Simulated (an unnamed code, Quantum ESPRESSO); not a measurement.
# Mg(0001), 4 layers, one monolayer of Li on fcc sites: capacitance across a vacuum gap, part 2 of 5

How does the Fermi level of Mg(0001), 4 layers, one monolayer of Li on fcc sites move as charge is added against a counter-electrode?

Quantum ESPRESSO 7.5; plane-wave DFT, PBE, GBRV ultrasoft pseudopotentials; geometry by the unnamed code with PAW datasets.

So far. Step 2 (Relaxation with the unnamed code): The relaxation lowers the energy by 32 meV an atom. Held were the atoms numbered 1 and 2; the forces quoted are those on the free ones.

### 3. Ground state: charge -0.0268 e

ESM with bc3 puts vacuum below and a metal electrode at the cell's upper end, z = c/2, which holds the counter charge and sets the zero of potential. tot_charge counts missing electrons, so a negative value adds electrons. The energies and forces that the log prints for charged cells are not used here.

Level of this step: plane-wave DFT, PBE, GBRV ultrasoft pseudopotentials (Quantum ESPRESSO 7.5).

q0.in

```
&control
  prefix = 'q0'
  outdir = './out'
  pseudo_dir = './pseudo'
  calculation = 'scf'
  tprnfor = .true.
/
&system
  ibrav = 0
  nat = 5
  ntyp = 2
  ecutwfc = 40
  ecutrho = 200
  occupations = 'smearing'
  smearing = 'mv'
  degauss = 0.02
  assume_isolated = 'esm'
  esm_bc = 'bc3'
  tot_charge = -0.0268
/
&electrons
  conv_thr = 1e-08
  mixing_beta = 0.4
  electron_maxstep = 120
  mixing_mode = 'local-TF'
/
ATOMIC_SPECIES
  Mg  24.3050  mg_pbe_v1.4.uspp.F.UPF
  Li  6.9400  li_pbe_v1.4.uspp.F.UPF
CELL_PARAMETERS angstrom
  3.20999999997226 0.00000000000000 0.00000000000000
  1.60499999998613 2.77994154612402 0.00000000000000
  0.00000000000000 0.00000000000000 25.81956000000000
ATOMIC_POSITIONS crystal
  Mg  0.666666666667 0.666666666667 -0.119285675178
  Mg  -0.000000000000 -0.000000000000 -0.018334303478
  Mg  0.666666666667 0.666666666667 0.081713022938
  Mg  -0.000000000000 -0.000000000000 0.182471041087
  Li  0.333333333333 0.333333333333 0.276151245311
K_POINTS automatic
  12 12 1 0 0 0
```

Command:

```bash
$ OMP_NUM_THREADS=1 mpirun -n 4 pw.x -nk 4 -in q0.in > q0.out
```

What it wrote:

```text
Program PWSCF v.7.5 starts
[citation notice left out]

     Parallel version (MPI & OpenMP), running on       4 processor cores
     Number of MPI processes:                 4
     Threads/MPI process:                     1

     MPI processes distributed on     1 nodes
[...]
Current dimensions of program PWSCF are:
     Max number of different atomic species (ntypx) = 10
     Max number of k-points (npk) =  40000
     Max angular momentum in pseudopotentials (lmaxx) =  4
     Message from routine setup:
     using ibrav=0 with symmetry is DISCOURAGED, use correct ibrav instead

     K-points division:     npool     =       4
     Subspace diagonalization in iterative solution of the eigenvalue problem:
     a serial algorithm will be used

     G-vector sticks info
     --------------------
     sticks:   dense  smooth     PW     G-vecs:    dense   smooth      PW
     Sum         511     409    121                74445    53081    9351

     Using Slab Decomposition

     bravais-lattice index     =            0
     lattice parameter (alat)  =       6.0660  a.u.
     unit-cell volume          =    1554.8415 (a.u.)^3
     number of atoms/cell      =            5
     number of atomic types    =            2
     number of electrons       =        43.03
     number of Kohn-Sham states=           26
     kinetic-energy cutoff     =      40.0000  Ry
     charge density cutoff     =     200.0000  Ry
     scf convergence threshold =      1.0E-08
     mixing beta               =       0.4000
     number of iterations used =            8  local-TF  mixing
     Exchange-correlation=  SLA  PW   PBX  PBC
                           (   1   4   3   4   0   0   0)

     Effective Screening Medium Method
     =================================
     Boundary Conditions: Vacuum-Slab-Metal
     total charge in unit cell        =  -0.0268
     grid points for fit at edges     =        4

     celldm(1)=   6.066021  celldm(2)=   0.000000  celldm(3)=   0.000000
     celldm(4)=   0.000000  celldm(5)=   0.000000  celldm(6)=   0.000000

     crystal axes: (cart. coord. in units of alat)
               a(1) = (   1.000000   0.000000   0.000000 )
               a(2) = (   0.500000   0.866025   0.000000 )
               a(3) = (   0.000000   0.000000   8.043477 )

     reciprocal axes: (cart. coord. in units 2 pi/alat)
               b(1) = (  1.000000 -0.577350  0.000000 )
               b(2) = (  0.000000  1.154701  0.000000 )
               b(3) = (  0.000000  0.000000  0.124324 )

     PseudoPot. # 1 for Mg read from file:
     ./pseudo/mg_pbe_v1.4.uspp.F.UPF
     Pseudo is Ultrasoft, Zval = 10.0
     Generated by new atomic code, or converted to UPF format
     Using radial grid of  821 points,  7 beta functions with:
                l(1) =   0
                l(2) =   0
                l(3) =   0
                l(4) =   1
                l(5) =   1
                l(6) =   2
                l(7) =   2
     Q(r) pseudized with  8 coefficients,  rinner =    1.200   1.200   1.200
                                                       1.200   1.200

     PseudoPot. # 2 for Li read from file:
     ./pseudo/li_pbe_v1.4.uspp.F.UPF
     Pseudo is Ultrasoft, Zval =  3.0
     Generated by new atomic code, or converted to UPF format
     Using radial grid of  751 points,  5 beta functions with:
                l(1) =   0
                l(2) =   0
                l(3) =   0
                l(4) =   1
                l(5) =   1
     Q(r) pseudized with 10 coefficients,  rinner =    1.150   1.150   1.150

     atomic species   valence    mass     pseudopotential
     Mg               10.00    24.30500     Mg( 1.00)
     Li                3.00     6.94000     Li( 1.00)

      6 Sym. Ops. (no inversion) found

   Cartesian axes

     site n.     atom                  positions (alat units)
         1        Mg     tau(   1) = (   1.0000000   0.5773503  -0.9594715  )
         2        Mg     tau(   2) = (  -0.0000000  -0.0000000  -0.1474715  )
         3        Mg     tau(   3) = (   1.0000000   0.5773503   0.6572568  )
         4        Mg     tau(   4) = (   0.0000000   0.0000000   1.4677016  )
         5        Li     tau(   5) = (   0.5000000   0.2886751   2.2212161  )

     number of k points=    19  Marzari-Vanderbilt smearing, width (Ry)=  0.0200
                       cart. coord. in units 2pi/alat
        k(    1) = (   0.0000000   0.0000000   0.0000000), wk =   0.0138889
        k(    2) = (   0.0000000   0.0962250   0.0000000), wk =   0.0833333
        k(    3) = (   0.0000000   0.1924501   0.0000000), wk =   0.0833333
        k(    4) = (   0.0000000   0.2886751   0.0000000), wk =   0.0833333
        k(    5) = (   0.0000000   0.3849002   0.0000000), wk =   0.0833333
        k(    6) = (   0.0000000   0.4811252   0.0000000), wk =   0.0833333
        k(    7) = (   0.0000000  -0.5773503   0.0000000), wk =   0.0416667
        k(    8) = (   0.0833333   0.1443376   0.0000000), wk =   0.0833333
        k(    9) = (   0.0833333   0.2405626   0.0000000), wk =   0.1666667
        k(   10) = (   0.0833333   0.3367877   0.0000000), wk =   0.1666667
[...]
k(   19) = (   0.3333333  -0.5773503   0.0000000), wk =   0.0277778

     Dense  grid:    74445 G-vectors     FFT dimensions: (  27,  27, 225)

     Smooth grid:    53081 G-vectors     FFT dimensions: (  25,  25, 200)

     Initial potential from superposition of free atoms

     starting charge      41.3483, renormalised to      43.0268

     negative rho (up, down):  5.484E-04 0.000E+00
     Starting wfcs are   25 randomized atomic wfcs +    1 random wfcs

     Self-consistent Calculation

     iteration #  1     ecut=    40.00 Ry     beta= 0.40
     Davidson diagonalization with overlap
     c_bands:  3 eigenvalues not converged
     c_bands:  3 eigenvalues not converged
     c_bands:  5 eigenvalues not converged
     c_bands:  3 eigenvalues not converged
     c_bands:  1 eigenvalues not converged
     ethr =  1.00E-02,  avg # of iterations = 21.3

     negative rho (up, down):  1.284E-01 0.000E+00

     total energy              =    -506.73585756 Ry
     estimated scf accuracy    <     228.19972813 Ry

     iteration #  2     ecut=    40.00 Ry     beta= 0.40
[...]
c_bands:  1 eigenvalues not converged
[...]
estimated scf accuracy    <       2.87742867 Ry

     iteration #  7     ecut=    40.00 Ry     beta= 0.40
[...]
negative rho (up, down):  1.669E-01 0.000E+00

[...]
total energy              =    -518.29662712 Ry
     estimated scf accuracy    <      20.21502087 Ry

     iteration #  8     ecut=    40.00 Ry     beta= 0.40
[...]
negative rho (up, down):  2.616E-01 0.000E+00

[...]
total energy              =    -521.33873905 Ry
     estimated scf accuracy    <      55.42702660 Ry

     iteration #  9     ecut=    40.00 Ry     beta= 0.40
[...]
c_bands:  1 eigenvalues not converged
[...]
negative rho (up, down):  8.780E-02 0.000E+00

[...]
total energy              =    -516.01414625 Ry
     estimated scf accuracy    <      94.32583725 Ry

     iteration # 10     ecut=    40.00 Ry     beta= 0.40
[...]
negative rho (up, down):  3.411E-02 0.000E+00

[...]
total energy              =    -516.80347062 Ry
     estimated scf accuracy    <      16.84646086 Ry

     iteration # 11     ecut=    40.00 Ry     beta= 0.40
[...]
negative rho (up, down):  3.654E-02 0.000E+00

[...]
total energy              =    -516.94687518 Ry
     estimated scf accuracy    <       9.75820982 Ry

     iteration # 12     ecut=    40.00 Ry     beta= 0.40
[...]
negative rho (up, down):  3.811E-02 0.000E+00

[...]
total energy              =    -517.09535609 Ry
     estimated scf accuracy    <       9.40611944 Ry

[... 32 further iterations ...]
     iteration # 45     ecut=    40.00 Ry     beta= 0.40
[...]
c_bands:  1 eigenvalues not converged
     c_bands:  1 eigenvalues not converged
[...]
negative rho (up, down):  2.014E-04 0.000E+00

[...]
total energy              =    -515.74096891 Ry
     estimated scf accuracy    <       0.00001455 Ry

     iteration # 46     ecut=    40.00 Ry     beta= 0.40
[...]
negative rho (up, down):  5.127E-05 0.000E+00

[...]
total energy              =    -515.73700363 Ry
     estimated scf accuracy    <       0.00000490 Ry

     iteration # 47     ecut=    40.00 Ry     beta= 0.40
[...]
negative rho (up, down):  3.746E-05 0.000E+00

[...]
total energy              =    -515.73574156 Ry
     estimated scf accuracy    <       0.00000119 Ry

     iteration # 48     ecut=    40.00 Ry     beta= 0.40
[...]
c_bands:  1 eigenvalues not converged
[...]
negative rho (up, down):  3.138E-05 0.000E+00

[...]
total energy              =    -515.73657456 Ry
     estimated scf accuracy    <       0.00000326 Ry

     iteration # 49     ecut=    40.00 Ry     beta= 0.40
[...]
negative rho (up, down):  3.295E-05 0.000E+00

[...]
total energy              =    -515.73694227 Ry
     estimated scf accuracy    <       0.00000020 Ry

     iteration # 50     ecut=    40.00 Ry     beta= 0.40
[...]
negative rho (up, down):  2.720E-05 0.000E+00

[...]
total energy              =    -515.73698889 Ry
     estimated scf accuracy    <       0.00000022 Ry

     iteration # 51     ecut=    40.00 Ry     beta= 0.40
[...]
negative rho (up, down):  2.728E-05 0.000E+00

[...]
total energy              =    -515.73709261 Ry
     estimated scf accuracy    <       0.00000010 Ry

     iteration # 52     ecut=    40.00 Ry     beta= 0.40
[...]
negative rho (up, down):  2.428E-05 0.000E+00

[...]
total energy              =    -515.73713302 Ry
     estimated scf accuracy    <       0.00000002 Ry

     iteration # 53     ecut=    40.00 Ry     beta= 0.40
[...]
negative rho (up, down):  2.391E-05 0.000E+00

[...]
total energy              =    -515.73712251 Ry
     estimated scf accuracy    <       0.00000001 Ry

     iteration # 54     ecut=    40.00 Ry     beta= 0.40
[...]
negative rho (up, down):  2.330E-05 0.000E+00

[...]
End of self-consistent calculation

          k = 0.0000 0.0000 0.0000 (  6531 PWs)   bands (ev):

   -77.8159 -77.6035 -77.5773 -77.5636 -48.5565 -44.6059 -44.5615 -44.5615
   -44.3769 -44.3614 -44.3614 -44.3524 -44.3342 -44.3342 -44.3334 -44.3199
   -44.3199  -8.2102  -7.4778  -6.3093  -4.7827  -3.2819  -2.1790  -0.5275
     0.6854   1.3631

          k = 0.0000 0.0962 0.0000 (  6607 PWs)   bands (ev):

   -77.8157 -77.6034 -77.5772 -77.5634 -48.5561 -44.6057 -44.5630 -44.5619
   -44.3766 -44.3630 -44.3618 -44.3521 -44.3360 -44.3345 -44.3331 -44.3214
   -44.3203  -8.0748  -7.3436  -6.1778  -4.6571  -3.1635  -2.0549  -0.4014
     0.8120   1.4922

          k = 0.0000 0.1925 0.0000 (  6605 PWs)   bands (ev):

   -77.8154 -77.6031 -77.5768 -77.5631 -48.5548 -44.6052 -44.5670 -44.5629
   -44.3758 -44.3672 -44.3628 -44.3515 -44.3401 -44.3356 -44.3330 -44.3253
   -44.3213  -7.6697  -6.9426  -5.7849  -4.2825  -2.8095  -1.6838  -0.0276
     1.1884   1.8728

          k = 0.0000 0.2887 0.0000 (  6621 PWs)   bands (ev):

   -77.8150 -77.6026 -77.5764 -77.5627 -48.5532 -44.6045 -44.5726 -44.5643
   -44.3749 -44.3728 -44.3642 -44.3510 -44.3453 -44.3370 -44.3334 -44.3304
   -44.3227  -6.9987  -6.2786  -5.1350  -3.6658  -2.2251  -1.0720   0.5583
     1.7635   2.3752

          k = 0.0000 0.3849 0.0000 (  6654 PWs)   bands (ev):

   -77.8146 -77.6022 -77.5760 -77.5623 -48.5515 -44.6038 -44.5781 -44.5657
   -44.3787 -44.3737 -44.3657 -44.3521 -44.3490 -44.3384 -44.3359 -44.3330
   -44.3240  -6.0680  -5.3581  -4.2371  -2.8252  -1.4491  -0.2824   0.1778
     0.8321   1.5728

          k = 0.0000 0.4811 0.0000 (  6662 PWs)   bands (ev):

   -77.8143 -77.6019 -77.5756 -77.5620 -48.5502 -44.6033 -44.5821 -44.5667
   -44.3827 -44.3732 -44.3667 -44.3551 -44.3498 -44.3395 -44.3389 -44.3334
   -44.3250  -4.8866  -4.1922  -3.1161  -2.0149  -1.6314  -1.0524  -0.3848
     0.0616   0.9428

[...]
the Fermi energy is    -1.6111 ev

!    total energy              =    -515.73716535 Ry
     estimated scf accuracy    <          1.2E-09 Ry
     smearing contrib. (-TS)   =      -0.00095126 Ry
     internal energy E=F+TS    =    -515.73621409 Ry

     The total energy is F=E-TS. E is the sum of the following terms:
     one-electron contribution =  -27391.10681872 Ry
     hartree contribution      =   13674.63457023 Ry
     xc contribution           =     -70.80563544 Ry
     ewald contribution        =   13271.54166984 Ry

     convergence has been achieved in  54 iterations

     Forces acting on atoms (cartesian axes, Ry/au):

     atom    1 type  1   force =     0.00000000    0.00000000   -0.00053155
     atom    2 type  1   force =     0.00000000    0.00000000    0.00058222
     atom    3 type  1   force =     0.00000000    0.00000000   -0.00006295
     atom    4 type  1   force =     0.00000000    0.00000000   -0.00071927
     atom    5 type  2   force =     0.00000000    0.00000000    0.00072126

     Total force =     0.001290     Total SCF correction =     0.000212
     SCF correction compared to forces is large: reduce conv_thr to get better values

[...]
=------------------------------------------------------------------------------=
   JOB DONE.
=------------------------------------------------------------------------------=
[...]
```

Read from the output:

```
Fermi energy                                                   : -1.611 eV
vacuum line at the lower end of the cell, over the Fermi level : 3.755 eV
slope of the potential above                                   : -0.5385 eV/Å
vacuum line at the upper end of the cell, over the Fermi level : 1.612 eV
```

The potential energy, planar mean oscillates, so the rows of the table below give means over windows of 2.64 Å about each position, cut where the curve ends. Its maxima inside the range that stand out by 2 % of the span (Å: eV): -1.7: 0.974, 0.8: 0.960, 3.4: 0.984, 6.1: 1.30, 9.5: 3.10. Its minima: -3.1: -10.9, -0.5: -10.9, 2.1: -10.8, 4.7: -10.9, 7.2: -2.45.

Electrostatic potential energy of an electron; zero at the Fermi level. Table of potential energy, planar mean by z; means over each step:

```csv
z (Å),"potential energy, planar mean (eV)"
-11.53,3.75
-8.89,3.75
-6.25,3.64
-3.61,-3.23
-0.97,-3.70
1.67,-3.71
4.31,-3.71
6.95,-0.319
9.59,2.83
12.23,2.16
```

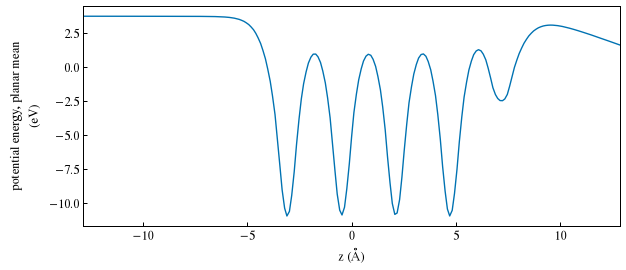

Potential energy, planar mean against z.

The run needed 54 iterations to bring the estimated error under 1e-08 Ry.

Inside the slab this potential holds the local part of the pseudopotentials, which can be repulsive at the nuclei; only its value in the vacuum has a meaning of its own.

Gauss's law asks for a slope of 180.95 q/A = -0.543 eV/Å in the gap; the run gives -0.539.

### 4. Self-consistent run: charge -0.0134 e

The charge is stepped; where the run before has converged, its density is the start.

q1.in is the input of step 3 with these lines changed:

```diff
@@ -1,3 +1,3 @@
 &control
-  prefix = 'q0'
+  prefix = 'q1'
   outdir = './out'
@@ -18,3 +18,3 @@
   esm_bc = 'bc3'
-  tot_charge = -0.0268
+  tot_charge = -0.0134
 /
@@ -25,2 +25,3 @@
   mixing_mode = 'local-TF'
+  startingpot = 'file'
 /
```

Command:

```bash
$ cp -r out/q0.save out/q1.save
$ OMP_NUM_THREADS=1 mpirun -n 4 pw.x -nk 4 -in q1.in > q1.out
```

What it wrote:

```text
[banner, memory and clock lines left out]
Program PWSCF v.7.5 starts
[...]
Message from routine setup:
[...]
number of electrons       =        43.01
     number of Kohn-Sham states=           26
     kinetic-energy cutoff     =      40.0000  Ry
     charge density cutoff     =     200.0000  Ry
[...]
number of k points=    19  Marzari-Vanderbilt smearing, width (Ry)=  0.0200
[...]
Dense  grid:    74445 G-vectors     FFT dimensions: (  27,  27, 225)
[...]
The initial density is read from file :
[...]
negative rho (up, down):  2.329E-05 0.000E+00
     Starting wfcs are   25 randomized atomic wfcs +    1 random wfcs
[...]
negative rho (up, down):  1.014E-04 0.000E+00
[...]
estimated scf accuracy    <       1.20009822 Ry
[...]
negative rho (up, down):  2.489E-04 0.000E+00
[...]
estimated scf accuracy    <       0.35231270 Ry
[...]
negative rho (up, down):  1.302E-05 0.000E+00
[...]
estimated scf accuracy    <       0.06553706 Ry
[...]
negative rho (up, down):  3.803E-08 0.000E+00
[...]
estimated scf accuracy    <       0.01156328 Ry
[...]
estimated scf accuracy    <       0.00899669 Ry
[...]
estimated scf accuracy    <       0.00292197 Ry
[...]
estimated scf accuracy    <       0.00097459 Ry
[...]
estimated scf accuracy    <       0.00081412 Ry
[...]
estimated scf accuracy    <       0.00039621 Ry
[...]
estimated scf accuracy    <       0.00053816 Ry
[...]
negative rho (up, down):  1.025E-07 0.000E+00
[...]
estimated scf accuracy    <       0.00018733 Ry
[...]
negative rho (up, down):  6.708E-06 0.000E+00
[...]
estimated scf accuracy    <       0.00001140 Ry
[...]
negative rho (up, down):  3.554E-06 0.000E+00
[...]
estimated scf accuracy    <       0.00000399 Ry
[...]
negative rho (up, down):  5.997E-06 0.000E+00
[...]
estimated scf accuracy    <       0.00001277 Ry
[...]
negative rho (up, down):  4.463E-06 0.000E+00
[...]
estimated scf accuracy    <       0.00000386 Ry
[...]
negative rho (up, down):  1.821E-05 0.000E+00
[...]
estimated scf accuracy    <       0.00000075 Ry
[...]
negative rho (up, down):  1.928E-05 0.000E+00
[...]
estimated scf accuracy    <       0.00000121 Ry
[...]
negative rho (up, down):  2.362E-05 0.000E+00
[...]
estimated scf accuracy    <       0.00000016 Ry
[...]
negative rho (up, down):  2.392E-05 0.000E+00
[...]
estimated scf accuracy    <       0.00000008 Ry
[...]
negative rho (up, down):  2.534E-05 0.000E+00
[...]
estimated scf accuracy    <       0.00000005 Ry
[...]
negative rho (up, down):  2.605E-05 0.000E+00
[...]
the Fermi energy is    -2.5101 ev
!    total energy              =    -515.73162593 Ry
     estimated scf accuracy    <          1.4E-09 Ry
     smearing contrib. (-TS)   =      -0.00101584 Ry
     internal energy E=F+TS    =    -515.73061009 Ry
[...]
one-electron contribution =  -27388.26155850 Ry
     hartree contribution      =   13671.79191488 Ry
     xc contribution           =     -70.80263632 Ry
     ewald contribution        =   13271.54166984 Ry
     convergence has been achieved in  21 iterations
[...]
Total force =     0.001043     Total SCF correction =     0.000127
[...]
```

Read from the output:

| Quantity | Value |
| --- | --- |
| Fermi energy | -2.510 eV |
| vacuum line at the lower end of the cell, over the Fermi level | 3.750 eV |
| slope of the potential above | -0.2691 eV/Å |
| vacuum line at the upper end of the cell, over the Fermi level | 2.511 eV |

The electrode's potential over the Fermi level goes from 1.612 to 2.511 eV, the far face's from 3.755 to 3.750 eV.

[end of part 2 of 5]

[Logs are printed without paths, hosts, clocks, repeated set-up lines and the standing remarks that a program may print on its own settings, such as how far it seeks lower states.]

[Hosts, paths, dates, database ids (printed as entryN), source tags and the programs' standing remarks are cut or masked in the printed files.]

[Maps of the electrostatic potential energy from the unnamed code leave out the sawtooth potential of an applied field or a dipole correction, so their vacuum need not be flat; planar profiles and work functions include it.]
